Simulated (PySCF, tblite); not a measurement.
# CHO2+: changes of charge

What do calculations give for the changes of charge of CHO2+ (`O=C=[OH+]`)?

Programs: tblite 0.8.0 and PySCF 2.14.0, with routines of our own; each step states its level. All values are computed. Atoms count from 0.

## 1. The starting structure

4 atoms, charge 1, multiplicity 1; geometry from: start built from the parent or by distance geometry.

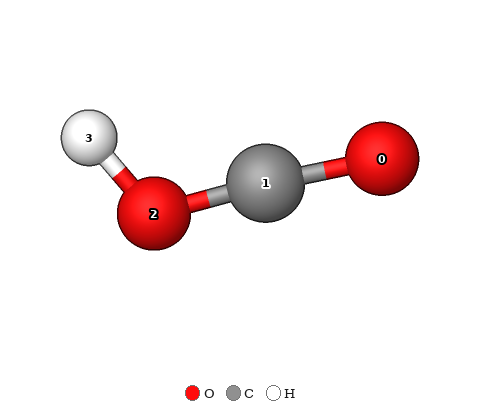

The starting geometry (oxygen red, carbon grey, hydrogen white).

## 2. Optimising the geometry with GFN2-xTB

What the job is given:

```
{"job": {"kind": "relax", "xc": "GFN2-xTB", "basis": "xTB"}, "charge": 1, "multiplicity": 1}
O      1.683100    -0.130000    -0.329000
C      0.443500    -0.110400    -0.133700
O     -0.749100    -0.132800     0.114600
H     -1.357100     0.382700    -0.569300
```

On the command line:

```console
> OMP_NUM_THREADS=1 python redox_run.py task.json out
```

This one command runs all jobs of the session in turn.

The program printed:

```text
step      E/eV     max force
  0    -278.05975   11.733
  1    -276.22217   43.078
  2    -278.85720    8.421
  3    -279.09527    3.966
  4    -279.15089    2.948
  5    -279.18609    0.365
  6    -279.19116    0.344
  7    -279.22484    0.601
  8    -279.22856    0.213
  9    -279.23052    0.211
 10    -279.23158    0.126
 11    -279.23185    0.042
 12    -279.23190    0.011
 13    -279.23190    0.003
```

Hardware: 1 thread of Arm Neoverse V2, shared host.

Relaxation path: (the energy doesn't fall at every step)

```csv
step,energy from step 0 (eV),largest force (eV/Å)
0,0.0000,11.7326
1,1.8376,43.0777
2,-0.7974,8.4210
3,-1.0355,3.9665
4,-1.0911,2.9481
5,-1.1263,0.3653
6,-1.1314,0.3444
7,-1.1651,0.6007
8,-1.1688,0.2129
9,-1.1708,0.2115
10,-1.1718,0.1262
11,-1.1721,0.0419
12,-1.1721,0.0111
13,-1.1721,0.0032
```

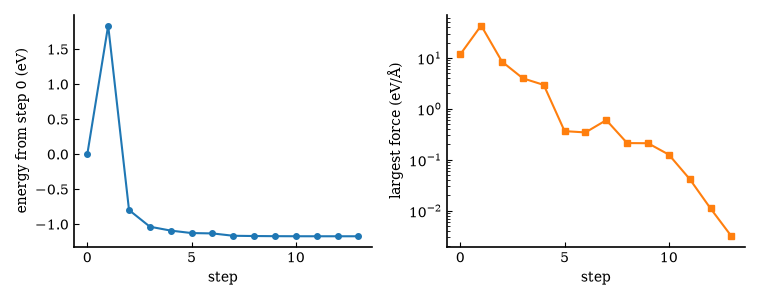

Energy and force, step by step.

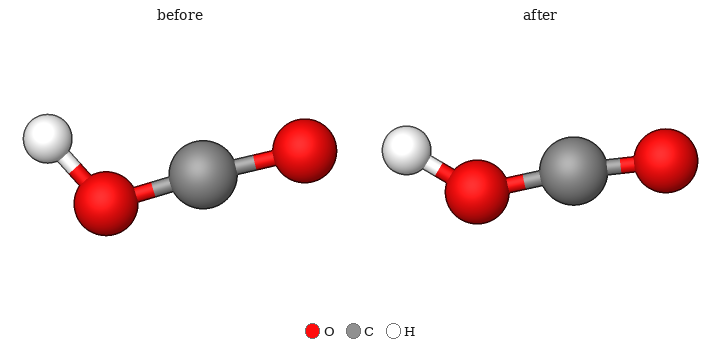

Before and after, at one scale.

Close pairs (by a distance rule), those that changed most:

```
 bond  before (Å)  after (Å)  change (Å)
O0–C1       1.255      1.114      -0.141
O2–H3       1.050      0.985      -0.065
C1–O2       1.218      1.187      -0.031
```

The next job starts from the end point, and lists it.

## 3. Harmonic vibrations with GFN2-xTB

What the job is given:

```
{"job": {"kind": "ir", "xc": "GFN2-xTB", "basis": "xTB"}, "charge": 1, "multiplicity": 1}
O      1.620425    -0.176087    -0.246040
C      0.511571    -0.085946    -0.184722
O     -0.663358    -0.057246    -0.016762
H     -1.448169     0.328824    -0.469823
```

The program printed:

```text
mode    cm-1     km/mol
  1     529.6    127.01
  2     577.5      6.38
  3     687.5    387.05
  4    1344.4     29.62
  5    2553.4    836.94
  6    3136.5    654.03
ZPE 52.808  H(298)-E 64.045  G(298)-E -7.094 kJ/mol  S 238.60 J/(mol K)
```

The strongest bands and the atoms that carry them (share of the mass-weighted mode):

```
cm⁻¹  km/mol                      atoms
 530   127.0  H3 45 %, C1 41 %, O0 13 %
 578     6.4           C1 70 %, O0 16 %
 688   387.1  H3 45 %, C1 32 %, O2 19 %
1344    29.6           O2 53 %, O0 41 %
2553   836.9           C1 71 %, O0 23 %
3136   654.0                    H3 94 %
```

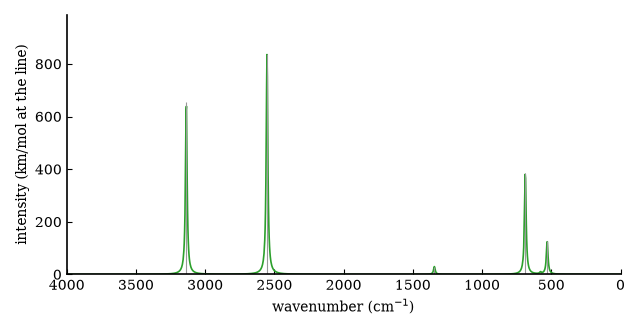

The infrared spectrum from these modes, unscaled. Lines are broadened to a width of 14 cm⁻¹ (Lorentzian).

## 4. Geometry optimisation at PBE0-D3(BJ)/def2-SVP

What the job is given:

```
{"job": {"xc": "PBE0", "basis": "def2-SVP", "d3": "d3bj", "grid": 1, "kind": "geom"}, "charge": 1, "multiplicity": 1}
O      1.620425    -0.176087    -0.246040
C      0.511571    -0.085946    -0.184722
O     -0.663358    -0.057246    -0.016762
H     -1.448169     0.328824    -0.469823
```

The program printed:

```text
step   0  E = -188.45605694  max force = 0.029150
step   1  E = -188.45871398  max force = 0.010900
step   2  E = -188.45885853  max force = 0.002079
step   3  E = -188.45889323  max force = 0.000183
step   4  E = -188.45889419  max force = 0.000166
optimisation converged
```

It took 2.1 s on 1 thread of Arm Neoverse V2, shared host.

Along the way:

```csv
step,energy from step 0 (eV),largest force component (eV/Å)
0,0.0000,1.4990
1,-0.0723,0.5605
2,-0.0762,0.1069
3,-0.0772,0.0094
4,-0.0772,0.0085
```

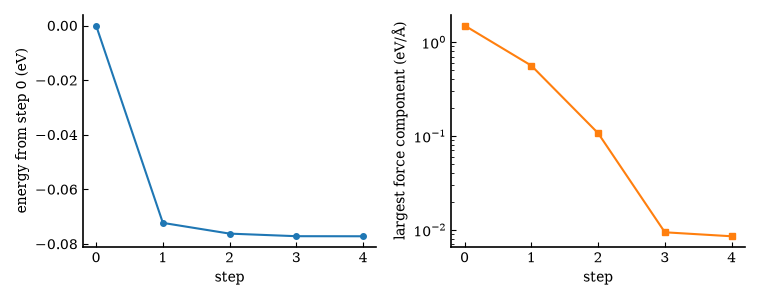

Energy and force, step by step.

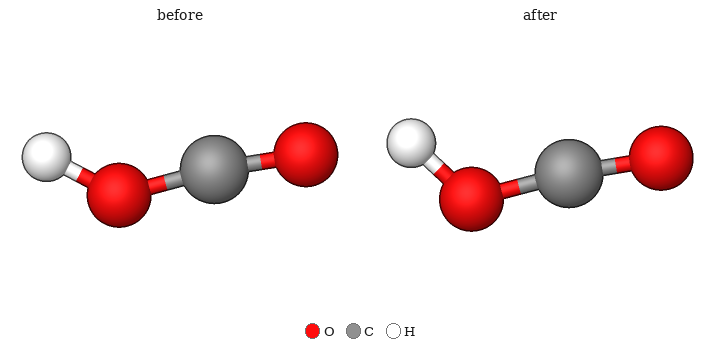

The geometry before (left) and after (right).

Close pairs (by a distance rule), those that changed most:

| bond | before (Å) | after (Å) | change (Å) |
| --- | --- | --- | --- |
| C1–O2 | 1.187 | 1.214 | +0.026 |
| O0–C1 | 1.114 | 1.123 | +0.009 |
| O2–H3 | 0.985 | 0.990 | +0.005 |

The end geometry stands in the next job.

```
                         at the end point                  value
  point group (found at 0.08 Å tolerance)                     Cs
rotational constants (GHz, main isotopes)  822.6, 10.841, 10.700
```

## 5. Harmonic vibrations (CHO₂+): PBE0-D3(BJ)/def2-SVP

What the job is given:

```
{"job": {"xc": "PBE0", "basis": "def2-SVP", "d3": "d3bj", "grid": 2, "kind": "hessian"}, "charge": 1, "multiplicity": 1}
O      1.595926    -0.203479    -0.205695
C      0.478185    -0.116913    -0.141026
O     -0.724143    -0.088371     0.021283
H     -1.326205     0.407652    -0.587606
```

The program printed:

```text
coarse grid: 3880 points
cycle   1  E = -188.2865162381  dE =  1.104e+00  |g| = 7.942e-01  |ddm| = 2.353e+00
cycle   2  E = -187.8445338802  dE =  4.420e-01  |g| = 1.748e+00  |ddm| = 1.526e+00
cycle   3  E = -188.4055329762  dE = -5.610e-01  |g| = 2.849e-01  |ddm| = 1.083e+00
cycle   4  E = -188.4200621125  dE = -1.453e-02  |g| = 7.934e-02  |ddm| = 2.117e-01
cycle   5  E = -188.4212224491  dE = -1.160e-03  |g| = 9.039e-03  |ddm| = 4.542e-02
cycle   6  E = -188.4212367110  dE = -1.426e-05  |g| = 1.684e-03  |ddm| = 6.444e-03
cycle   7  E = -188.4212373091  dE = -5.981e-07  |g| = 3.293e-04  |ddm| = 1.514e-03
final grid: 39000 points
cycle   8  E = -188.4588808145  dE =  3.250e-06  |g| = 1.057e-02  |ddm| = 1.433e-02
cycle   9  E = -188.4588191330  dE =  6.168e-05  |g| = 2.118e-02  |ddm| = 1.742e-02
cycle  10  E = -188.4588994572  dE = -8.032e-05  |g| = 2.575e-03  |ddm| = 1.238e-02
cycle  11  E = -188.4589007106  dE = -1.253e-06  |g| = 1.537e-04  |ddm| = 1.524e-03
cycle  12  E = -188.4589007152  dE = -4.584e-09  |g| = 3.227e-05  |ddm| = 1.439e-04
cycle  13  E = -188.4589007154  dE = -2.402e-10  |g| = 8.249e-06  |ddm| = 3.204e-05
cycle  14  E = -188.4589007154  dE = -1.518e-11  |g| = 5.781e-07  |ddm| = 6.167e-06
converged SCF energy = -188.4589007154

mode    cm-1
  1     536.9
  2     595.6
  3     923.9
  4    1320.5
  5    2566.6
  6    3566.2
ZPE 56.881  H(298)-E 67.900  G(298)-E -3.589 kJ/mol  S 239.77 J/(mol K)
```

Wall time 6.2 s (1 thread of Arm Neoverse V2, shared host); peak memory 0.59 GiB.

Zero-point energy 56.88 kJ/mol (xTB gave 52.81).

## 6. Single point (CHO₂+): PBE0-D3(BJ)/ma-def2-TZVP

Geometry: PBE0-D3(BJ)/def2-SVP.

What the job is given:

```
{"job": {"kind": "sp", "xc": "PBE0", "basis": "ma-def2-TZVP", "d3": "d3bj", "grid": 2}, "charge": 1, "multiplicity": 1}
O      1.595926    -0.203479    -0.205695
C      0.478185    -0.116913    -0.141026
O     -0.724143    -0.088371     0.021283
H     -1.326205     0.407652    -0.587606
```

The program printed:

```text
coarse grid: 3880 points
cycle   1  E = -188.5521490402  dE =  1.128e+00  |g| = 7.960e-01  |ddm| = 1.680e+00
cycle   2  E = -188.1242378622  dE =  4.279e-01  |g| = 1.767e+00  |ddm| = 1.158e+00
cycle   3  E = -188.6683405113  dE = -5.441e-01  |g| = 2.761e-01  |ddm| = 8.100e-01
cycle   4  E = -188.6806864502  dE = -1.235e-02  |g| = 8.745e-02  |ddm| = 1.558e-01
cycle   5  E = -188.6819993472  dE = -1.313e-03  |g| = 1.068e-02  |ddm| = 3.979e-02
cycle   6  E = -188.6820160309  dE = -1.668e-05  |g| = 1.859e-03  |ddm| = 5.081e-03
cycle   7  E = -188.6820166833  dE = -6.524e-07  |g| = 3.981e-04  |ddm| = 1.165e-03
final grid: 39000 points
cycle   8  E = -188.6807988482  dE = -1.064e-05  |g| = 1.025e-02  |ddm| = 2.078e-02
cycle   9  E = -188.6807441065  dE =  5.474e-05  |g| = 2.051e-02  |ddm| = 1.228e-02
cycle  10  E = -188.6808147066  dE = -7.060e-05  |g| = 2.447e-03  |ddm| = 9.020e-03
cycle  11  E = -188.6808157520  dE = -1.045e-06  |g| = 2.887e-04  |ddm| = 1.123e-03
cycle  12  E = -188.6808157658  dE = -1.375e-08  |g| = 4.778e-05  |ddm| = 1.407e-04
cycle  13  E = -188.6808157662  dE = -4.389e-10  |g| = 1.146e-05  |ddm| = 3.166e-05
converged SCF energy = -188.6808157662
```

Wall time 1.7 s (1 thread of Arm Neoverse V2, shared host).

Orbitals, density, ELF and potential are computed afterwards from the orbital file.

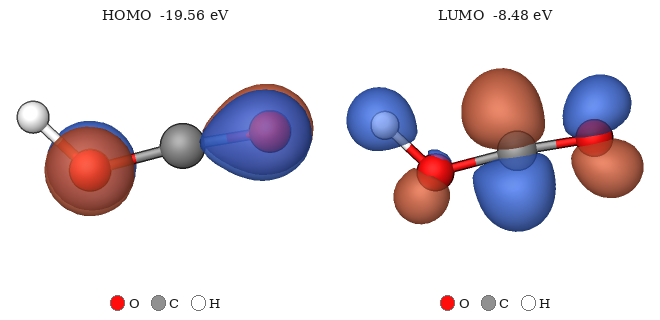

PBE0/ma-def2-TZVP orbitals near the gap, drawn at the value that encloses 70 % of each; the two colours are the two signs.

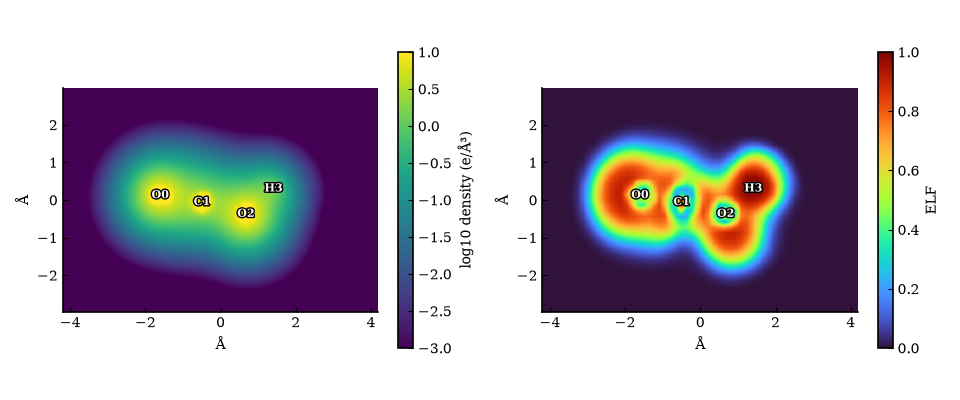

Density (left) and ELF (right) in a plane through or near 4 of the atoms.

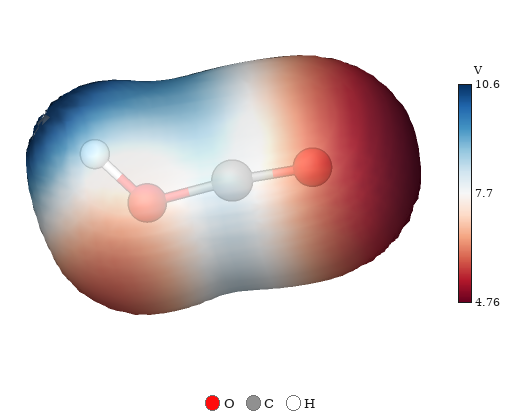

Electrostatic potential on the surface of density 0.002 e/bohr³; red is low, blue high. It runs from 4.76 V near O0 to 10.63 V near H3.

## 7. Single point (CHO2 radical): PBE0-D3(BJ)/ma-def2-TZVP

Geometry: PBE0-D3(BJ)/def2-SVP, that of another charge or spin state.

What the job is given:

```
{"job": {"kind": "sp", "xc": "PBE0", "basis": "ma-def2-TZVP", "d3": "d3bj", "grid": 2}, "charge": 0, "multiplicity": 2}
O      1.595926    -0.203479    -0.205695
C      0.478185    -0.116913    -0.141026
O     -0.724143    -0.088371     0.021283
H     -1.326205     0.407652    -0.587606
```

The program printed:

```text
final grid: 39000 points
cycle   1  E = -188.7937172101  dE =  4.922e-02  |g| = 4.345e-01  |ddm| = 4.927e+00
cycle   2  E = -188.6706782869  dE =  1.230e-01  |g| = 7.100e-01  |ddm| = 4.735e+00
cycle   3  E = -188.8816136924  dE = -2.109e-01  |g| = 1.504e-01  |ddm| = 1.348e+00
cycle   4  E = -188.8896917014  dE = -8.078e-03  |g| = 4.501e-02  |ddm| = 3.298e-01
cycle   5  E = -188.8904328132  dE = -7.411e-04  |g| = 1.932e-02  |ddm| = 8.174e-02
cycle   6  E = -188.8905741424  dE = -1.413e-04  |g| = 5.336e-03  |ddm| = 2.441e-02
cycle   7  E = -188.8906152829  dE = -4.114e-05  |g| = 2.329e-03  |ddm| = 3.769e-02
cycle   8  E = -188.8906280709  dE = -1.279e-05  |g| = 1.695e-03  |ddm| = 2.499e-02
cycle   9  E = -188.8906352307  dE = -7.160e-06  |g| = 1.049e-03  |ddm| = 2.306e-02
cycle  10  E = -188.8906387448  dE = -3.514e-06  |g| = 2.811e-04  |ddm| = 2.296e-02
cycle  11  E = -188.8906390269  dE = -2.821e-07  |g| = 5.363e-05  |ddm| = 8.535e-03
cycle  12  E = -188.8906390260  dE =  9.168e-10  |g| = 4.018e-05  |ddm| = 9.008e-04
converged SCF energy = -188.8906390260
```

It took 2.4 s on 1 thread of Arm Neoverse V2, shared host.

## 8. Geometry optimisation with GFN2-xTB

This step treats CHO₂ radical, labelled `O=[C]O` (the label fixes atoms and charge, not where charge and spin sit).

What the job is given:

```
{"job": {"kind": "relax", "xc": "GFN2-xTB", "basis": "xTB"}, "charge": 0, "multiplicity": 2}
O      1.612200    -0.209600    -0.211000
C      0.467500    -0.108300    -0.164000
O     -0.706700    -0.096000     0.024500
H     -1.328700     0.422300    -0.608200
```

The program printed:

```text
step      E/eV     max force
  0    -289.82106    5.834
  1    -290.07812    4.052
  2    -290.09066    3.934
  3    -290.16775    0.803
  4    -290.18804    1.135
  5    -290.20626   10.067
  6    -290.27707    4.042
  7    -290.27604    5.797
  8    -290.27040    4.680
  9    -290.27706    5.915
 10    -290.27814    6.016
 11    -290.30168    7.540
 12    -290.33364    8.202
 13    -290.43964    8.180
 14    -290.60621    6.148
 15    -290.82240    1.249
 16    -290.84911    0.754
 17    -290.85588    0.508
 18    -290.86014    0.429
 19    -290.86520    0.319
 20    -290.86591    0.109
 21    -290.86598    0.028
 22    -290.86599    0.010
```

Step by step: (the energy doesn't fall at every step)

```csv
step,energy from step 0 (eV),largest force (eV/Å)
0,0.0000,5.8336
1,-0.2571,4.0516
2,-0.2696,3.9340
3,-0.3467,0.8032
4,-0.3670,1.1350
5,-0.3852,10.0668
6,-0.4560,4.0425
7,-0.4550,5.7969
8,-0.4493,4.6804
9,-0.4560,5.9150
10,-0.4571,6.0157
11,-0.4806,7.5404
12,-0.5126,8.2017
13,-0.6186,8.1803
14,-0.7851,6.1484
15,-1.0013,1.2487
16,-1.0281,0.7545
17,-1.0348,0.5075
18,-1.0391,0.4295
19,-1.0441,0.3190
20,-1.0448,0.1090
21,-1.0449,0.0278
22,-1.0449,0.0097
```

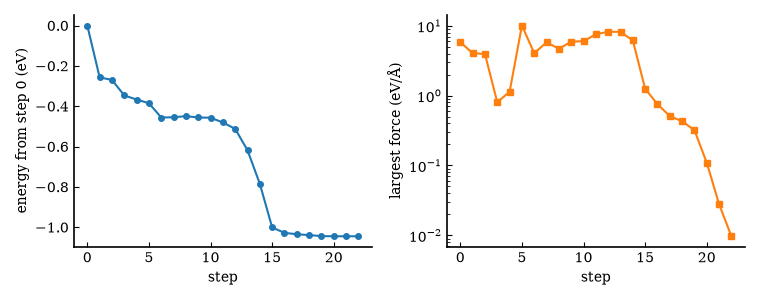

Energy and force, step by step.

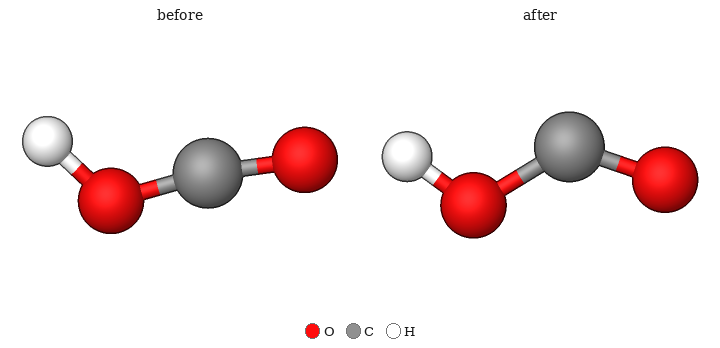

The geometry before (left) and after (right).

Distances of close pairs at the start and the end, largest changes first:

```
 bond  before (Å)  after (Å)  change (Å)
C1–O2       1.189      1.323      +0.134
O2–H3       1.028      0.968      -0.060
O0–C1       1.150      1.190      +0.040
```

The end geometry stands in the next job.

## 9. Harmonic vibrations with GFN2-xTB

What the job is given:

```
{"job": {"kind": "ir", "xc": "GFN2-xTB", "basis": "xTB"}, "charge": 0, "multiplicity": 2}
O      1.573601    -0.315614    -0.049682
C      0.524373     0.063368    -0.463793
O     -0.686277    -0.078336     0.050487
H     -1.367466     0.339016    -0.495764
```

The program printed:

```text
mode    cm-1     km/mol
  1     516.2    104.97
  2     550.2      0.96
  3    1117.2     32.56
  4    1209.6    376.68
  5    1885.5    349.11
  6    3450.1     54.48
ZPE 52.210  H(298)-E 63.287  G(298)-E -11.837 kJ/mol  S 251.97 J/(mol K)
```

Hardware: 1 thread of Arm Neoverse V2, shared host.

Which atoms move in the most intense modes:

```
cm⁻¹  km/mol                               atoms
 516   105.0                    H3 82 %, C1 11 %
 550     1.0           C1 35 %, O0 32 %, O2 25 %
1117    32.6  H3 63 %, O2 16 %, C1 11 %, O0 11 %
1210   376.7           O2 40 %, C1 36 %, H3 23 %
1886   349.1                    C1 61 %, O0 38 %
3450    54.5                             H3 94 %
```

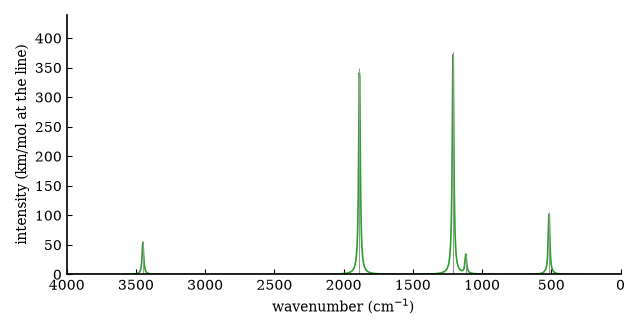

The infrared spectrum from these modes, unscaled. Lines are broadened to a width of 14 cm⁻¹ (Lorentzian).

## 10. Geometry optimisation at PBE0-D3(BJ)/def2-SVP

This step treats CHO₂ radical, labelled `O=[C]O` (the label fixes atoms and charge, not where charge and spin sit).

What the job is given:

```
{"job": {"xc": "PBE0", "basis": "def2-SVP", "d3": "d3bj", "grid": 1, "kind": "geom"}, "charge": 0, "multiplicity": 2}
O      1.573601    -0.315614    -0.049682
C      0.524373     0.063368    -0.463793
O     -0.686277    -0.078336     0.050487
H     -1.367466     0.339016    -0.495764
```

The program printed:

```text
step   0  E = -188.75374421  max force = 0.024017
step   1  E = -188.75228904  max force = 0.007863
step   2  E = -188.75415065  max force = 0.003773
step   3  E = -188.75461200  max force = 0.002301
step   4  E = -188.75468489  max force = 0.000350
step   5  E = -188.75468505  max force = 0.000198
optimisation converged
```

Run time: 3.9 s. Hardware: 1 thread of Arm Neoverse V2, shared host.

The steps of the relaxation: (the energy doesn't fall at every step)

| step | energy from step 0 (eV) | largest force component (eV/Å) |
| --- | --- | --- |
| 0 | 0.0000 | 1.2350 |
| 1 | 0.0396 | 0.4043 |
| 2 | -0.0111 | 0.1940 |
| 3 | -0.0236 | 0.1183 |
| 4 | -0.0256 | 0.0180 |
| 5 | -0.0256 | 0.0102 |

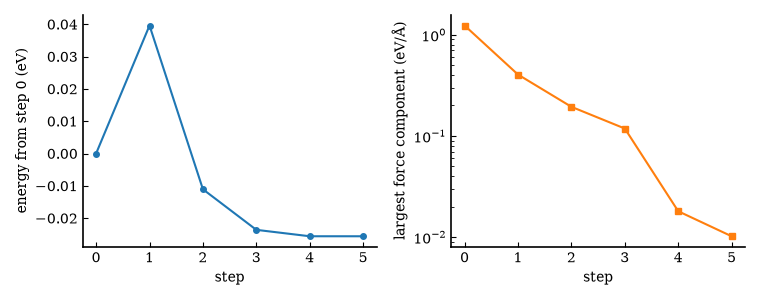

Energy and force, step by step.

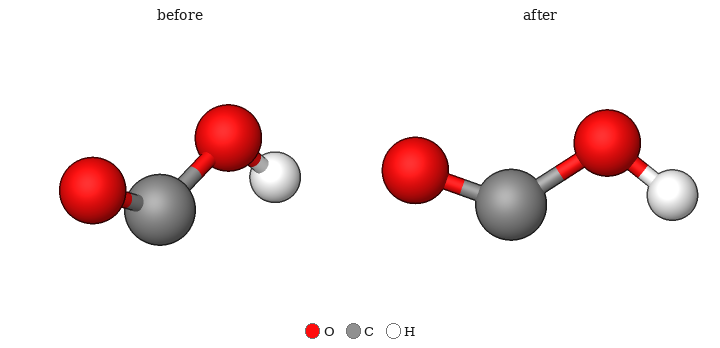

The geometry before (left) and after (right).

Close pairs (by a distance rule), those that changed most:

```csv
bond,before (Å),after (Å),change (Å)
O0–C1,1.190,1.178,-0.012
C1–O2,1.323,1.326,+0.003
O2–H3,0.968,0.966,-0.001
```

The final coordinates are the input of the step that follows.

```
                         at the end point                  value
  point group (found at 0.08 Å tolerance)                     Cs
rotational constants (GHz, main isotopes)  171.2, 11.579, 10.845
                        dipole moment (D)                   3.10
                                     ⟨S²⟩                  0.753
```

(Part 1 of 3 ends here.)
